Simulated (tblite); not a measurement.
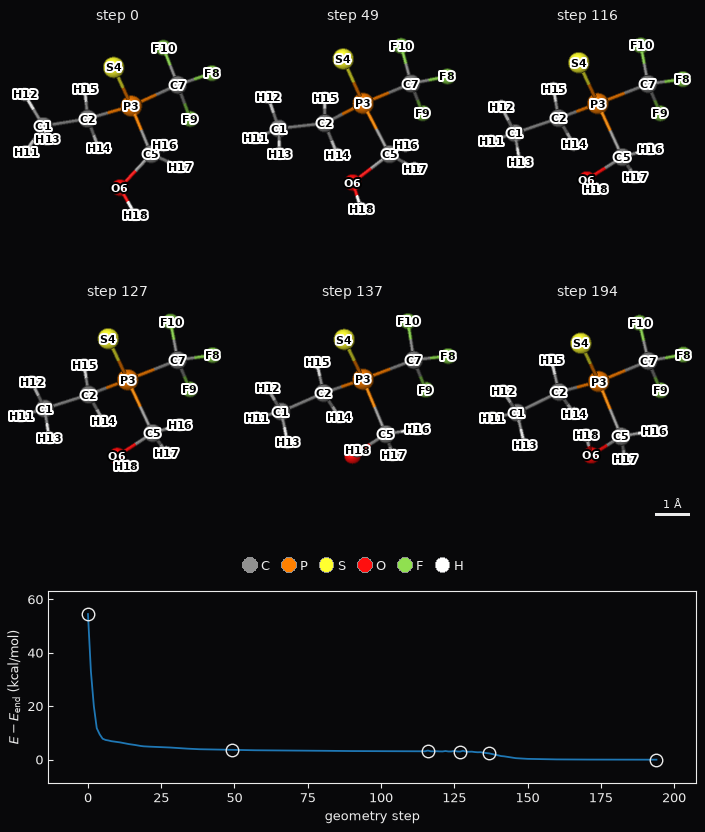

Frames of a relaxation of C₄H₈F₃OPS, marked on the history of the run. Style: ball-and-stick. Shown from a free direction.

Theory: GFN2-xTB geometry optimisation, gas phase in tblite 0.8.0. 

Q: Describe the path.

A: Over 194 geometry steps the energy falls by 54.5 kcal/mol. The largest move after the best rigid fit is that of H18, 2.01 Å. By element the largest moves are H 2.01 Å, O 0.60 Å, S 0.41 Å, C 0.37 Å, F 0.22 Å, P 0.12 Å. Near-neighbour distances that change, for instance: P3–S4 1.711 → 1.929 Å, P3–C5 1.792 → 1.874 Å, P3–C7 1.828 → 1.908 Å, C7–F8 1.391 → 1.334 Å. Bond angles that change, for instance: C5–P3–C7 106.9° → 99.4°, C2–P3–S4 111.1° → 118.4°, F9–C7–F10 113.2° → 107.2°. Groups turn about C5–O6 by about 130°, P3–C5 by about 45°, C1–C2 by about 35°. The run took 1.4 s on 1 thread of Arm Neoverse V2, on a shared host. From step 0 to 49: H13 moves most (0.53 Å), energy −50.9 kcal/mol. From step 49 to 116: H18 moves most (0.95 Å), energy −0.25 kcal/mol. From step 116 to 127: H17 moves most (0.04 Å), energy −0.37 kcal/mol. From step 127 to 137: H18 moves most (0.48 Å), energy −0.70 kcal/mol. From step 137 to 194: H18 moves most (0.48 Å), energy −2.34 kcal/mol.
